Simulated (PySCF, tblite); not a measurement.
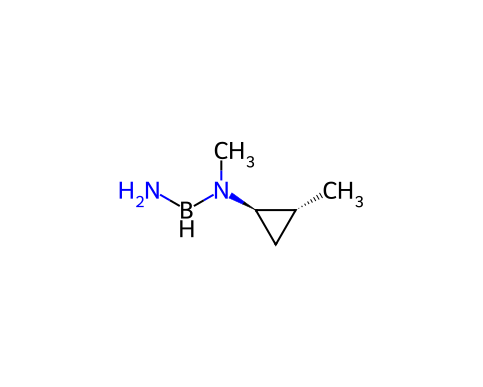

Skeletal drawing of a molecule.

Transcribe the drawing into SMILES.

C[C@@H]1C[C@H]1N(C)BN

What is the molecular formula?

C5H13BN2.

An optimisation with GFN2-xTB gave a structure of which point group?

C1.

More results for the same structure follow; atom numbers are the same in all pictures, views and colours differ. The computed structure is the end point of a GFN2-xTB optimisation. A GFN2-xTB frequency run at this geometry shows a minimum.

Geometry

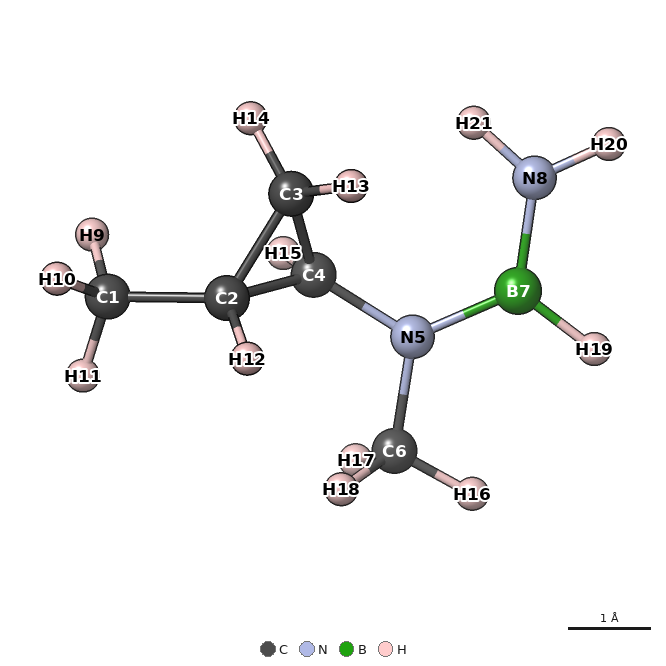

Numbered structure. A GFN2-xTB frequency run at this geometry shows a minimum.

How are the neighbours of atom 7 arranged?

B7 has 3 neighbours (N5 at 1.41, N8 at 1.40, H19 at 1.17 Å); the arrangement is trigonal planar.

Describe the coordination of atom 6.

C6 has 4 neighbours (N5 at 1.45, H16 at 1.09, H17 at 1.10, H18 at 1.09 Å); the arrangement is tetrahedral.

Describe the coordination of atom 5.

N5 has 3 neighbours (C4 at 1.43, C6 at 1.45, B7 at 1.41 Å); the arrangement is trigonal planar.

How are the neighbours of atom 1 arranged?

C1 has 4 neighbours (C2 at 1.51, H9 at 1.09, H10 at 1.09, H11 at 1.09 Å); the arrangement is tetrahedral.

What is the dihedral angle C1–C2–C4–C3?

110° in size, that is anticlinal.

NMR shielding

The questions are on isotropic NMR shieldings of the C atoms. A GFN2-xTB frequency run at this geometry shows a minimum. Level of theory: GIAO PBE0/pcSseg-1 NMR shielding, non-relativistic, gas phase (PySCF 2.14.0).

Which C atom is the most shielded (lowest chemical shift)?

C2 (170.7 ppm).

Which C atom is the least shielded (highest chemical shift)?

C6 (143.8 ppm).

How wide is the range of C shifts?

26.9 ppm.

List the isotropic NMR shieldings of the C atoms.

| atom | σ (ppm) |
| --- | --- |
| C1 | 166.7 |
| C2 | 170.7 |
| C3 | 168.6 |
| C4 | 146.8 |
| C6 | 143.8 |

Dipole moment

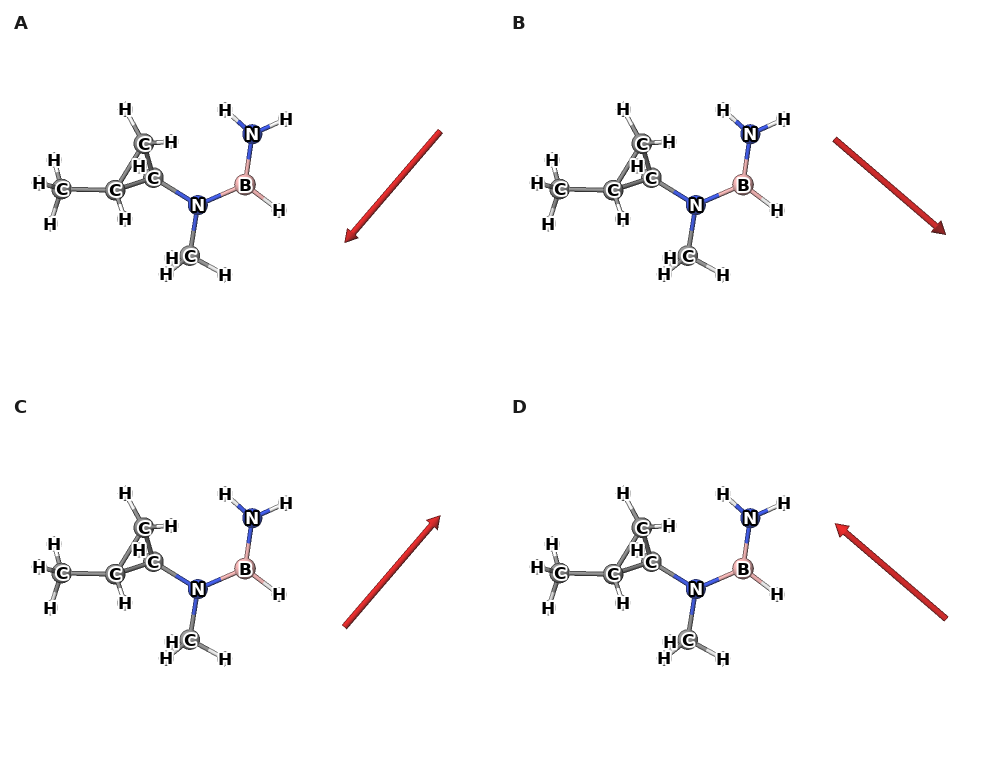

The same molecule four times, each with an arrow. A GFN2-xTB frequency run at this geometry shows a minimum. Level of theory: PBE0/pcSseg-1, gas phase (PySCF 2.14.0).

Which arrow points along the dipole moment, from the negative to the positive end?

D. The dipole moment is 1.23 D.

Quadrupole coupling

A GFN2-xTB frequency run at this geometry shows a minimum. Electric field gradients from the ground-state density, PBE0/pcSseg-1 (PySCF 2.14.0), non-relativistic apart from any core potentials.

Give the largest field-gradient component, the quadrupole coupling constant and the asymmetry for 14N at N5 (Q = 20.44 mb), 11B at B7 (Q = 40.59 mb), 14N at N8 (Q = 20.44 mb), 2H at H9 (Q = 2.86 mb), 2H at H10 (Q = 2.86 mb).

```csv
atom,V_zz (a.u.),e²qQ/h (MHz),η
N5,−0.938,−4.50,0.56
B7,0.327,3.12,0.14
N8,−0.788,−3.79,0.48
H9,0.314,0.211,0.03
H10,0.312,0.210,0.02
```

The geometry is semi-empirical. Around B such bond lengths and angles can be off by a tenth of an ångström or more and by several degrees, and values that hang on the shape move with them.

Wall time with 21 atoms in the input: PBE0/pcSseg-1 NMR shielding in PySCF, 80 s, on one thread of Arm Neoverse N1. Time covers all that its run computed. The hosts were shared, so the times are rough.
